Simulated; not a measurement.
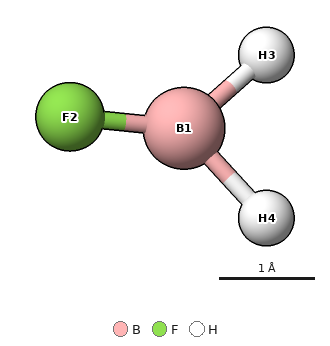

*The structure (ball-and-stick view, seen at a tilt; atoms are numbered from 1 in the order of the input).*

BH2F (charge +1): single-point calculation

System: BH2F, charge +1, multiplicity 2.
Method: wB97M-V/def2-TZVPP, UKS.

The geometry was optimised with r2SCAN/def2-SVP.

Output:
```
Functional definition: wB97M-V
  name "wB97M-V"
  parameter omega = 0.3/bohr
  parameter cx = 0.15
  parameter cx01 = 1.007
  parameter cx10 = 0.259
  parameter css00 = 0.443
  parameter css04 = -1.437
  parameter css10 = -4.535
  parameter css20 = -3.390
  parameter css43 = 4.278
  parameter cos00 = 1.000
  parameter cos10 = 1.358
  parameter cos20 = 2.924
  parameter cos21 = -8.812
  parameter cos60 = -1.390
  parameter cos61 = 9.142
  parameter b = 6.0
  parameter c = 0.01
  gx(w, u) = 1 - cx + cx01*u + cx10*w
  gss(w, u) = css00 + css04*u^4 + css10*w + css20*w^2 + css43*w^4*u^3
  gos(w, u) = cos00 + cos10*w + (cos20 + cos21*u)*w^2 + (cos60 + cos61*u)*w^6
  exchange = spin_sum(e_x_unif_sr(omega)*gx(b97_w, b97_u_x)) + cx*exact_x_sr(omega) + exact_x_lr(omega)
  correlation = spin_sum(e_c_pw_mod_same_spin*gss(b97_w, b97_u_same))
      + integral(e_c_pw_mod_opposite_spin*gos(b97_w_opposite, b97_u_opposite)) + vv10(b, c)
443 factors; their error is unknown
115 factors; integrals over basis functions are off by at most 2.0e-5 eV
mean field evaluation 1: about -3405.9024 eV, gradient 5.6e1 eV
mean field evaluation 2: about -3391.4519 eV, gradient 8.9e1 eV
mean field evaluation 4: about -3414.8481 eV, gradient 8.4e-1 eV
mean field evaluation 8: about -3414.8586 eV, gradient 3.2e-2 eV
mean field evaluation 16: about -3414.8586 eV, gradient 5.0e-5 eV
mean field -3414.85863161 eV, -125.4937400373 hartree, gradient 5.0e-5 eV, S^2 0.754197; 0 other end points of the search recorded, 0 dependent functions left out
reference -3414.85866169 eV, -125.4937411428 hartree; 8, 7 occupied and 82, 83 virtual orbitals, 443 factors
Total energy: -3414.85866169 eV, -125.4937411428 hartree
```

This output came from the following input.

Input:
```yaml
crystal:
  periodic: [false, false, false]
  atoms:
    - {symbol: B, position_ang: [0.128456, -0.046021, 0.066342]}
    - {symbol: F, position_ang: [1.156314, -0.323833, 0.707100]}
    - {symbol: H, position_ang: [-1.071480, -0.516852, 0.044809]}
    - {symbol: H, position_ang: [-0.157691, 0.826506, -0.838551]}
basis:
  gaussian:
    orbitals: def2-TZVPP
total_charge: 1
magnetization:
  spin_polarized: true
  initial_magnetization: 1
hamiltonian:
  xc: {name: wB97M-V}
```

Launched with:
```bash
dft run run.yaml --threads 1 --pin off --max-ram 3480MiB --events-out events.jsonl --progress --plain --runs-dir runs
```

Results in brief:

```tsv
quantity	value
outcome	converged
total energy	−125.493741 hartree
basis functions	90
⟨S²⟩	0.754
SCF solution under orbital rotations	stable
hardware	1 thread of Arm Neoverse V1, 112 GiB of memory available, shared host
wall time	5.1 s
peak memory	0.18 GiB
```
